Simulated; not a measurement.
# Simulated STM of Ir(110)-(1x2)-Gd surface alloy, part 2 of 3

What would an STM show on Ir(110)-(1x2)-Gd surface alloy at several biases?

Plane-wave DFT, PBE-D3(BJ), built-in PAW (the session's first sound run).

So far, work function, upper face (eV): step 2 (relaxation) 3.00.

## Step 3: Images and spectra

This step: plane-wave DFT, PBE-D3(BJ), built-in PAW; Tersoff-Hamann images.

In the Tersoff-Hamann model the current follows the density of the states between the Fermi level and the bias, at the tip's place. That density is a faint tail, so the mesh is dense, empty bands are added and converged tightly, and narrow windows give the spectrum.

File input.yaml:

```yaml
crystal:
  lattice:
    - [7.68, 0.0, 0.0]
    - [0.0, 2.7152900398, 0.0]
    - [0.0, 0.0, 23.6105800795]
  atoms:
    - { symbol: Ir, position: [0.0, 0.0, 0.3600080969] }
    - { symbol: Ir, position: [0.5, 0.0, 0.3600080969] }
    - { symbol: Ir, position: [0.25, 0.5, 0.4175096498] }
    - { symbol: Ir, position: [0.75, 0.5, 0.4175096498] }
    - { symbol: Ir, position: [0.0, 0.0, 0.4698764] }
    - { symbol: Ir, position: [0.5, 0.0, 0.475540417] }
    - { symbol: Ir, position: [0.2482117395, 0.5, 0.5344762873] }
    - { symbol: Ir, position: [0.7517882605, 0.5, 0.5344762873] }
    - { symbol: Ir, position: [0.0, 0.0, 0.5842938929] }
    - { symbol: Gd, position: [0.5, 0.0, 0.6029966736], spin: 7.0 }
magnetization:
  spin_polarized: true
kpoints:
  mp_grid: { grid: [8, 22, 1] }
hamiltonian:
  xc: pbe
  dispersion: d3bj
scf:
  occupations: { method: fermi_dirac, width: 0.05 }
  convergence: { dr2_threshold: 1.0e-09 }
  n_extra_bands: 22
efield:
  axis: 3
  dipole_correction: true
  ramp_position: 0.97
  ramp_width: 0.06
output:
  band_densities:
    - { e_range: [-0.1, 0] }
    - { e_range: [-0.5, 0] }
    - { e_range: [-1.0, 0] }
    - { e_range: [0, 0.1] }
    - { e_range: [0, 0.5] }
    - { e_range: [0, 1.0] }
    - { e_range: [-2.0, -1.8] }
    - { e_range: [-1.8, -1.6] }
    - { e_range: [-1.6, -1.4] }
    - { e_range: [-1.4, -1.2] }
    - { e_range: [-1.2, -1.0] }
    - { e_range: [-1.0, -0.8] }
    - { e_range: [-0.8, -0.6] }
    - { e_range: [-0.6, -0.4] }
    - { e_range: [-0.4, -0.2] }
    - { e_range: [-0.2, 0.0] }
    - { e_range: [0.0, 0.2] }
    - { e_range: [0.2, 0.4] }
    - { e_range: [0.4, 0.6] }
    - { e_range: [0.6, 0.8] }
    - { e_range: [0.8, 1.0] }
    - { e_range: [1.0, 1.2] }
    - { e_range: [1.2, 1.4] }
    - { e_range: [1.4, 1.6] }
    - { e_range: [1.6, 1.8] }
    - { e_range: [1.8, 2.0] }
  band_residual_tolerance: 0.0001
  dos: { projected: true, e_range: [-5, 4] }
  write_potential: true
  write_density: true
  volumetric_format: npy
```

On the command line:

```sh
$ dft run input.yaml --threads 4 --pin off --max-ram 6144MiB --backend cpu --events-out ev --progress --plain --runs-dir out
```

Numbers of over 12 decimals in the logs are rounded to 6 here.

Log:

```text
Gd: projections on atomic orbitals take those of the free atom [Kr 4d10] 4f7 5s2 5p6 5d1 6s2, of charge +0.00 (hamiltonian.pseudopotentials.projection_atoms); the dataset's partial waves leave at most 2.5e-4 of an orbital's norm unspanned inside its sphere
[...]
Crystal: 10 atoms, lattice volume = 492.362 Å³
Basis set: ecut = 420 eV, 9687 PW (Γ)
Bands: 108, of which v1, the nominal top of the filled ones, is band 86 counted from 1 (85 counted from 0)
Symmetry: 4 space group operations
k-points: 60 of 176
[...]
Starting moments: Σ|m| = 7 μB on 1 of 10 sites
[...]
SCF iter   1: F=—  HF=-116752.496148 eV  |F-HF|=—  |Δ(HF+E_count)|=         —  Δρ=1.83e-2 (↑1.66e-2 ↓1.83e-2)  dr2=2.95e1  dr2_m=9.31e-2  M=6.992 μB ∫|m|=7.116 μB  β_m=1.00  ethr=3.10e-3  p=-0.000 e·Å  D=-7.65e-7 V/Å  ΔV_dip=0.00 eV  dr2_dipole=2.69e0  V_vac-E_F(+/−)=6.76/6.76 eV  ⟨swp⟩=8.6  Hψ=57918  notcnv=0  defer=100
[...]
SCF iter  20: F=-116749.105547 eV  HF=-116749.105547 eV  |F-HF|=2.91e-11  |Δ(HF+E_count)|=  1.31e-10  Δρ=1.80e-7 (↑1.36e-7 ↓1.80e-7)  dr2=1.65e-10  dr2_m=9.73e-11  M=6.635 μB ∫|m|=7.796 μB  ethr=1.00e-12  p=0.227 e·Å  D=8.35e-2 V/Å  ΔV_dip=-1.97 eV  dr2_dipole=1.13e-11  V_vac-E_F(+/−)=2.97/4.94 eV  ⟨swp⟩=16.9  Hψ=57573  notcnv=0
SCF 1 converged in 20 iterations: F = -116749.105547 eV  dr2 = 1.65e-10
[...]
WARN: The input density's exchange-correlation potential varies sharply where the density is thin. Do not read a vacuum level from v_tot or v_xc, or from such a field of the output density. On a cell that repeats whose density bears no net charge and no dipole along the vacuum's axis use v_es (v_loc + v_h of the components); under efield.dipole_correction with no amplitude use v_es + v_field, which holds any external [...]
NSCF: frozen V_eff on 42 k-points
efield: sawtooth ramp at fractional position 0.9700 (kept from the solve that this one continues, or follows in the run), width 0.0600; the density the first Hamiltonian is built on has a dipole p = 0.227 e·Å; the dipole correction subtracts the counter field D = 8.35e-2 V/Å, which shifts the + side's vacuum level by -1.97 eV against the − side's; the planar-averaged density in the ramp window peaks in size at 2.6e-6 e/Å³
SCF converged after 20 iterations
Magnetization: 6.6350 μB (88.8175 up, 82.1825 down)
Absolute magnetization: 7.7963 μB (∫|ρ↑−ρ↓|, with the PAW one-centre terms)
[...]
Per-site moments (μB) at R_I (Å): [(-0.00818685, 1.070047), (-0.165844, 1.120057), (-0.025358, 1.095908), (-0.025358, 1.095908), (-0.022945, 1.070047), (-0.087474, 1.120057), (-0.048243, 1.080447), (-0.048243, 1.080447), (-0.045633, 1.080447), (6.950067, 1.120057)]
Free energy (F): -116749.105547 eV
[...]
Internal energy: -116749.005129 eV  (E = F + TS)
E sigma→0 (E₀):  -116749.055338 eV
Entropy (-TS):   -0.100419 eV (-10.042 meV/atom)
Fermi energy:    4.736779 eV
Dipole field:    D = 0.083471 V/Å  (p = 0.227121 e·Å, saw-weighted, corrected)
Work function:   Φ+ = 2.9714 eV   Φ− = 4.9422 eV
[...]
--- Band table (eV; the first three rows and the last of 120) ---
  k-point 0 ↑: bands = [... 82 lower, 3.5722, 3.7374, 3.8853, 3.9097, 4.0521, 4.2609, 4.5287, 4.5937, ... 18 higher]
  k-point 1 ↑: bands = [... 82 lower, 3.6334, 3.7468, 3.8584, 3.9588, 4.0681, 4.3134, 4.3912, 4.6086, ... 18 higher]
  k-point 2 ↑: bands = [... 82 lower, 3.6860, 3.7964, 3.7994, 3.8523, 4.0895, 4.1774, 4.4622, 4.5143, ... 18 higher]
  k-point 59 ↓: bands = [... 82 lower, 5.5778, 5.6204, 5.7569, 5.7700, 5.8617, 5.8952, 5.9342, 5.9787, ... 18 higher]
--- Band densities, each state counted as filled ---
  window                                       electrons  max residual (eV)  cut levels
  e_range: [-0.1, 0]                 0.443182 + 0.505682             1.5e-6           0
  e_range: [-0.5, 0]                 3.119318 + 3.306818             2.4e-6           0
  e_range: [-1, 0]                   6.386364 + 6.494318             2.4e-6           0
  e_range: [0, 0.1]                  0.630682 + 0.761364             3.8e-6           0
  e_range: [0, 0.5]                  3.363636 + 3.227273             2.0e-5           0
  e_range: [0, 1]                    6.863636 + 8.528409             3.5e-5           0
  e_range: [-2, -1.8]                1.460227 + 1.437500             1.8e-6           0
  e_range: [-1.8, -1.6]              1.255682 + 1.312500             1.8e-6           0
  e_range: [-1.6, -1.4]              0.778409 + 0.750000             1.3e-6           0
  e_range: [-1.4, -1.2]              1.414773 + 1.397727             1.6e-6           0
  e_range: [-1.2, -1]                1.215909 + 1.352273             1.6e-6           0
  e_range: [-1, -0.8]                1.687500 + 1.420455             1.4e-6           0
  e_range: [-0.8, -0.6]              1.096591 + 1.284091             1.5e-6           0
  e_range: [-0.6, -0.4]              1.085227 + 1.187500             1.4e-6           0
  e_range: [-0.4, -0.2]              1.409091 + 1.505682             2.4e-6           0
  e_range: [-0.2, 0]                 1.107955 + 1.096591             1.6e-6           0
  e_range: [0, 0.2]                  1.579545 + 1.215909             4.2e-6           0
  e_range: [0.2, 0.4]                0.931818 + 1.215909             1.4e-5           0
  e_range: [0.4, 0.6]                1.443182 + 1.761364             4.4e-5           0
  e_range: [0.6, 0.8]                1.517045 + 2.011364             3.3e-5           0
  e_range: [0.8, 1]                  1.392045 + 2.323864             3.5e-5           0
  e_range: [1, 1.2]                  1.017045 + 4.000000             2.9e-5           0
  e_range: [1.2, 1.4]                0.556818 + 1.607955             3.1e-5           0
  e_range: [1.4, 1.6]                0.659091 + 0.721591             2.0e-5           0
  e_range: [1.6, 1.8]                0.465909 + 0.715909             2.4e-5           0
  e_range: [1.8, 2]                  0.585227 + 0.573864             9.8e-6           0
```

The job ended after 7.4 min (4 threads of Intel Xeon Platinum 8488C (Sapphire Rapids), shared host; peak memory 4.1 GiB).

Numbers from this step:

| Item | Value |
| --- | --- |
| energy at zero smearing | -116749.0553 eV |
| total moment | 6.635 μB |
| work function, upper face | 2.971 eV |
| work function, lower face | 4.942 eV |
| dipole along the normal | 0.2271 e·Å |
| decay constant at -0.1 V | 0.8811 Å⁻¹ |
| decay constant at -0.5 V | 0.9050 Å⁻¹ |
| decay constant at -1 V | 0.9187 Å⁻¹ |
| decay constant at +0.1 V | 0.8372 Å⁻¹ |
| decay constant at +0.5 V | 0.8043 Å⁻¹ |
| decay constant at +1 V | 0.7634 Å⁻¹ |
| step between the vacuum levels | -1.971 eV |

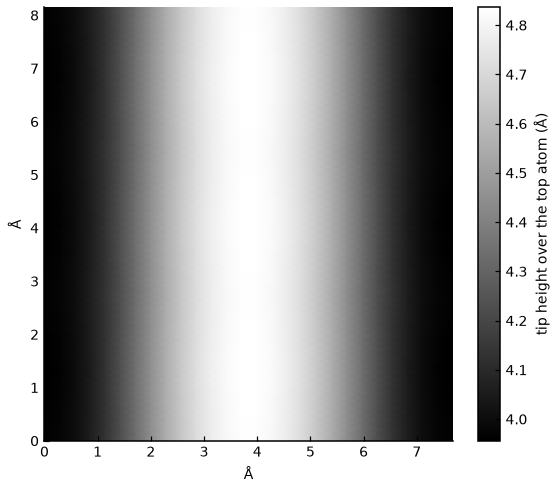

Tip height over the top atom over a1 and a2. Constant current at the density 9.742e-05 e/Å^3, sample bias +0.5 V. The cell is repeated, with its origin at the lower left corner.

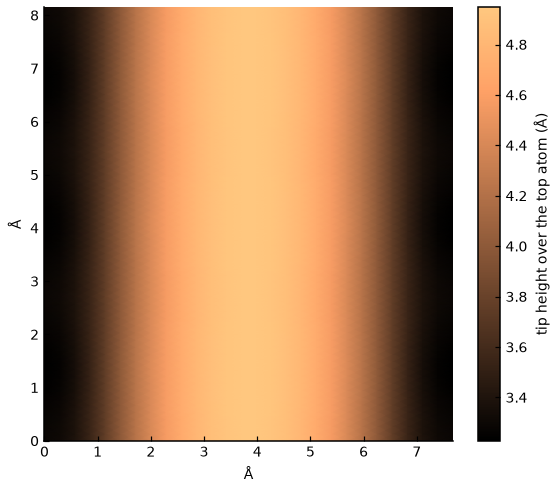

Tip height over the top atom over a1 and a2. Constant current at the density 5.098e-04 e/Å^3, sample bias +1 V, tip polarisation 0.4 along the up spin. The cell is repeated, with its origin at the lower left corner.

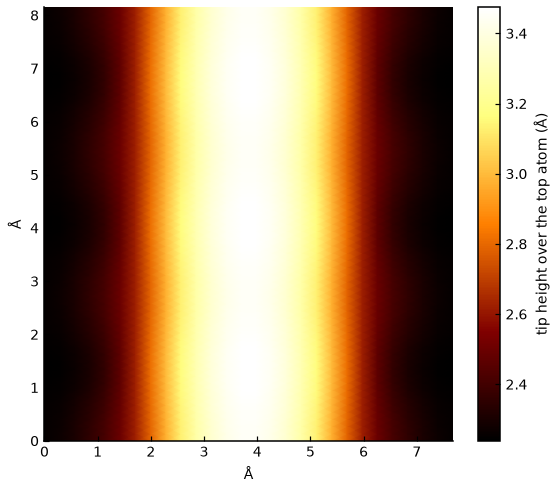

Tip height over the top atom over a1 and a2. Constant current at the density 6.950e-05 e/Å^3, sample bias -0.1 V, tip polarisation 0.4 along the up spin. The cell is repeated, with its origin at the lower left corner.

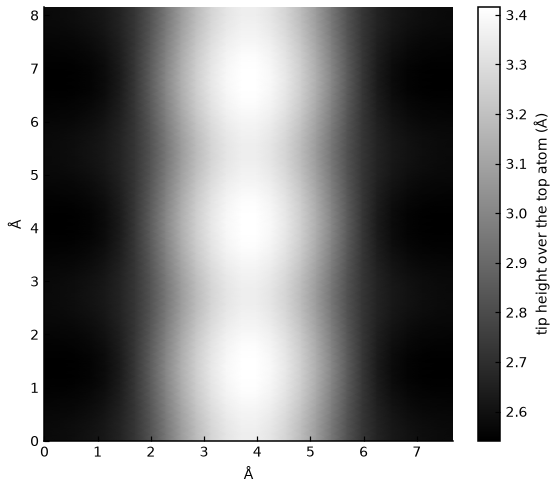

Tip height over the top atom over a1 and a2. Constant current at the density 3.078e-04 e/Å^3, sample bias -0.5 V, tip polarisation 0.4 along the up spin. The cell is repeated, with its origin at the lower left corner.

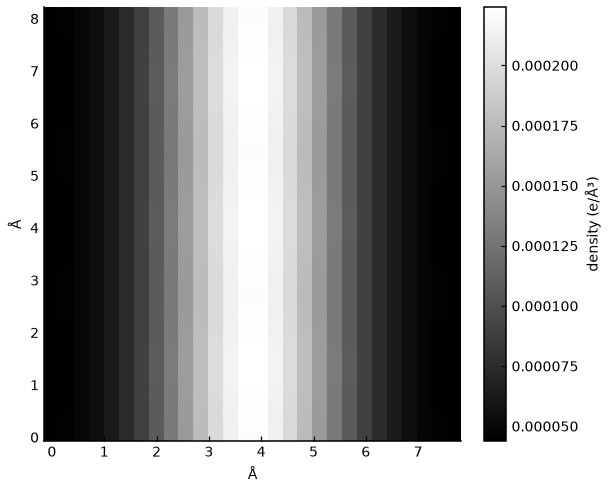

Density over a1 and a2. Constant height 4.5 Å over the top atom, sample bias +0.5 V, tip polarisation 0.4 along the up spin. The cell is repeated, with its origin at the lower left corner.

Table of local density of states 4 A over the top atom by energy, zero at the Fermi level; values in e/(Å³ eV):

```tsv
energy (eV)	mean over the cell	over Gd (atom 10)	over Ir (atom 9)
-1.90	1.5e-5	2.0e-5	1.2e-5
-1.70	2.6e-5	3.6e-5	2.0e-5
-1.50	1.5e-5	2.5e-5	7.1e-6
-1.30	2.3e-5	2.2e-5	2.4e-5
-1.10	4.6e-5	3.0e-5	5.8e-5
-0.90	8.5e-5	8.9e-5	8.8e-5
-0.70	7.8e-5	9.5e-5	6.9e-5
-0.50	6.1e-5	7.9e-5	5.1e-5
-0.30	7.8e-5	1.3e-4	4.1e-5
-0.10	1.3e-4	2.3e-4	4.9e-5
-0.05	1.1e-4	2.1e-4	4.4e-5
0.05	2.7e-4	3.3e-4	2.4e-4
0.10	2.7e-4	3.7e-4	1.9e-4
0.30	3.1e-4	5.6e-4	1.5e-4
0.50	0.00103	0.00226	2.1e-4
0.70	0.00168	0.00396	2.0e-4
0.90	0.00158	0.00375	1.7e-4
1.10	0.00135	0.00300	1.9e-4
1.30	0.00133	0.00292	2.3e-4
1.50	0.00119	0.00245	2.6e-4
1.70	9.9e-4	0.00181	3.0e-4
1.90	9.0e-4	8.7e-4	6.0e-4
```

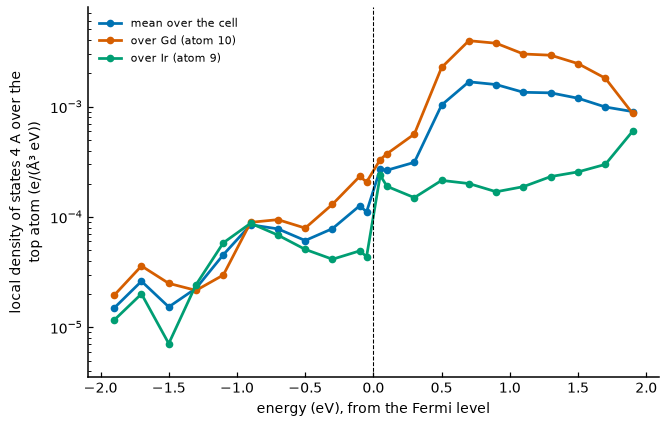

Local density of states 4 A over the top atom, plotted against energy.

Spin polarisation of the vacuum states at 4 A against energy, zero at the Fermi level:

```tsv
energy (eV)	mean over the cell	over Gd (atom 10)	over Ir (atom 9)
-1.90	0.139	0.202	0.0319
-1.70	0.124	0.154	0.0596
-1.50	-0.147	-0.137	-0.203
-1.30	0.00823	0.121	-0.0936
-1.10	0.147	0.260	0.0849
-0.90	0.280	0.449	0.117
-0.70	0.0436	0.139	-0.0973
-0.50	0.464	0.585	0.314
-0.30	0.258	0.327	0.153
-0.10	-0.0233	0.171	-0.522
-0.05	0.312	0.555	-0.272
0.05	0.187	0.334	0.0400
0.10	0.407	0.570	0.160
0.30	0.393	0.538	-0.0352
0.50	0.642	0.736	0.0875
0.70	0.640	0.678	0.301
0.90	-0.118	-0.0927	-0.425
1.10	-0.747	-0.760	-0.658
1.30	-0.769	-0.814	-0.503
1.50	-0.685	-0.828	-0.244
1.70	-0.457	-0.642	-0.0741
1.90	-0.0536	-0.540	0.164
```

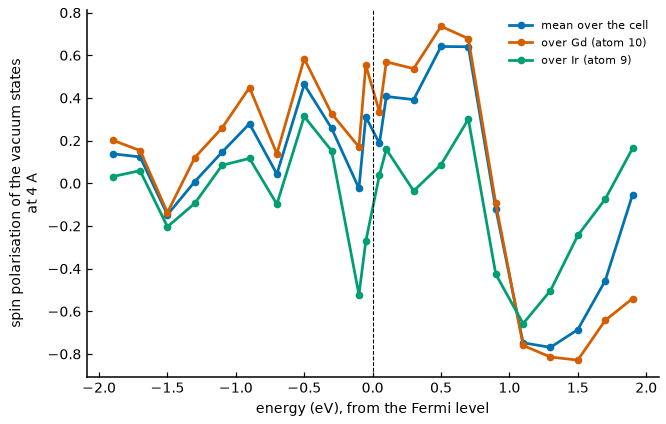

Spin polarisation of the vacuum states at 4 A against energy.

States from 0 to 1 eV. Planar mean of the window's density against height over the top atom:

```tsv
height over the top atom (Å)	planar mean of the window's density (e/Å³)
1.50	0.0237
1.75	0.0192
2.00	0.0150
2.25	0.0113
2.50	0.00829
2.75	0.00598
3.00	0.00424
3.25	0.00298
3.50	0.00207
3.75	0.00143
4.00	9.8e-4
4.25	6.6e-4
4.50	4.5e-4
4.75	3.0e-4
5.00	2.0e-4
5.25	1.3e-4
5.50	8.8e-5
5.75	5.9e-5
6.00	3.9e-5
6.25	2.6e-5
6.50	1.7e-5
6.75	1.1e-5
7.00	7.3e-6
7.25	4.8e-6
```

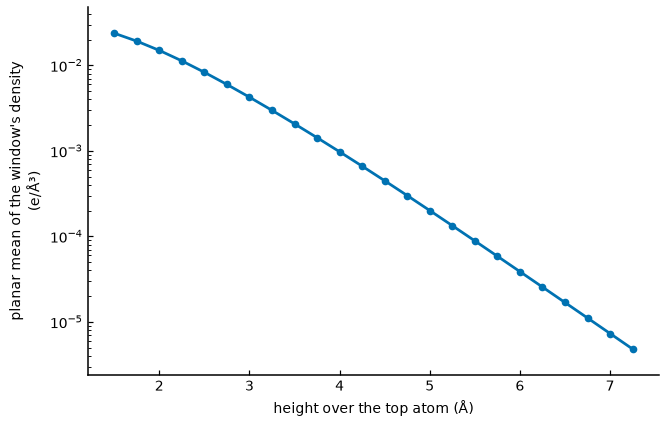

Planar mean of the window's density, plotted against height over the top atom.

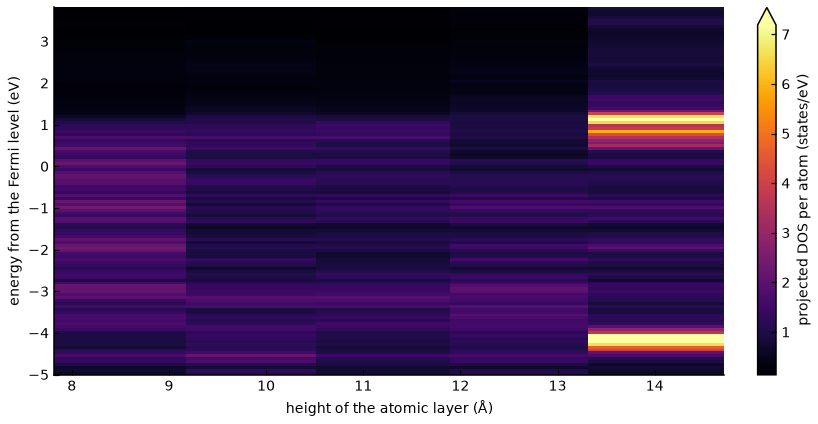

Projected DOS per atom over height of the atomic layer and energy from the Fermi level. Layers: Ir2 Ir2 Ir2 Ir2 GdIr from below.

Site moment by atom:

```tsv
atom	site moment (μB)
Ir1	-0.01
Ir2	-0.17
Ir3	-0.03
Ir4	-0.03
Ir5	-0.02
Ir6	-0.09
Ir7	-0.05
Ir8	-0.05
Ir9	-0.05
Gd10	6.95
```

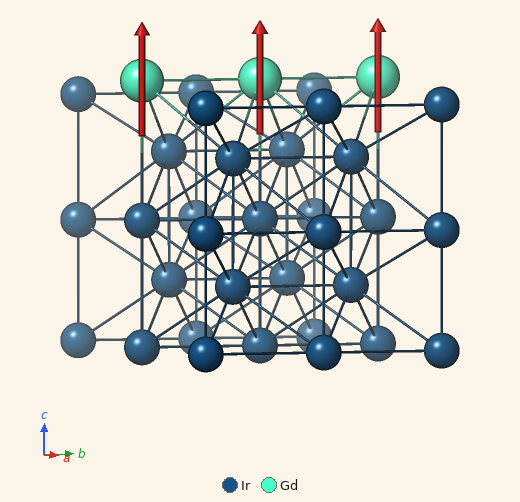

Site moment as arrows, the longest 6.95 μB. Up and down stand for the sign. Arrows give size and sign along the axis of quantisation, drawn up and down the page. 1×2×1 cells are drawn. Some periodic images of atoms are drawn too.

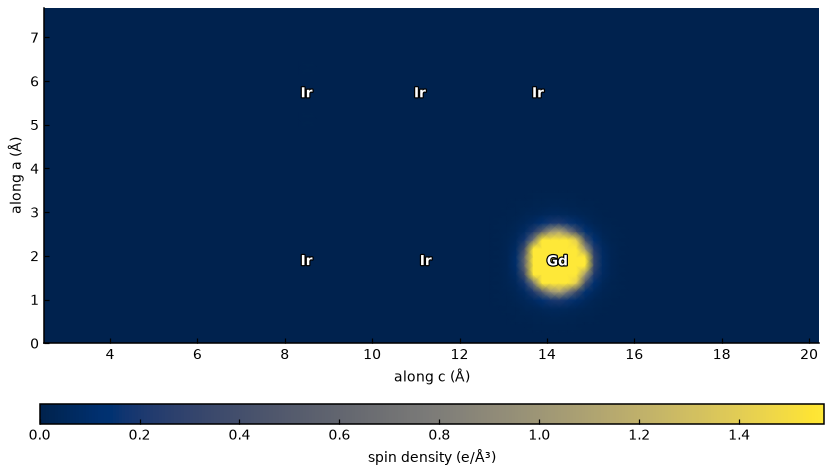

Spin density in the ca plane at fractional y = 0.000, with atoms of Ir and Gd within 0.2 Å of it. The map starts off the cell's origin, so that atoms lie inside it. The far vacuum is left out of the map.

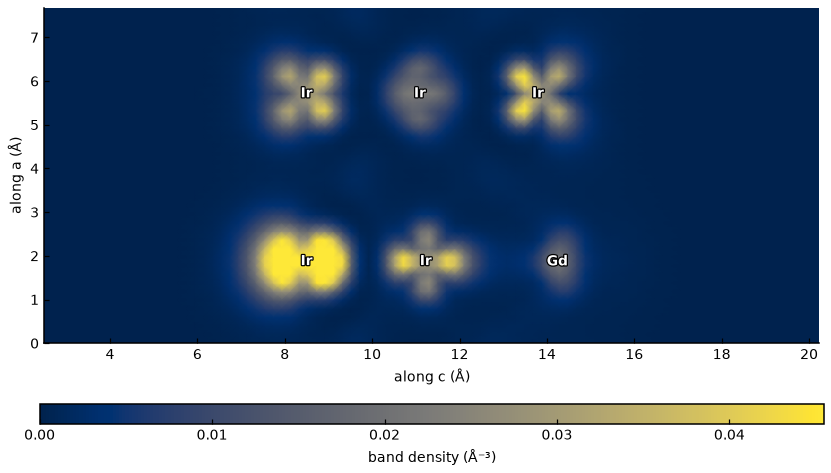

Band density in the ca plane at fractional y = 0.000, with atoms of Ir and Gd within 0.2 Å of it. The map starts off the cell's origin, so that atoms lie inside it. The far vacuum is left out of the map.

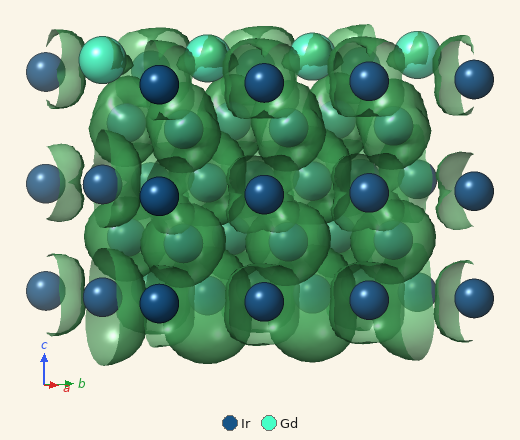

Surface of band density = 0.0062 Å⁻³, which holds about 70 % of the integral of its size. 1×3×1 cells are drawn.

(Continued in part 3 of 3.)

[Logs are printed without paths, hosts, clocks, repeated set-up lines and the standing remarks that a program may print on its own settings, such as how far it seeks lower states.]

[Hosts, paths, dates, database ids (printed as entryN), source tags and the programs' standing remarks are cut or masked in the printed files.]
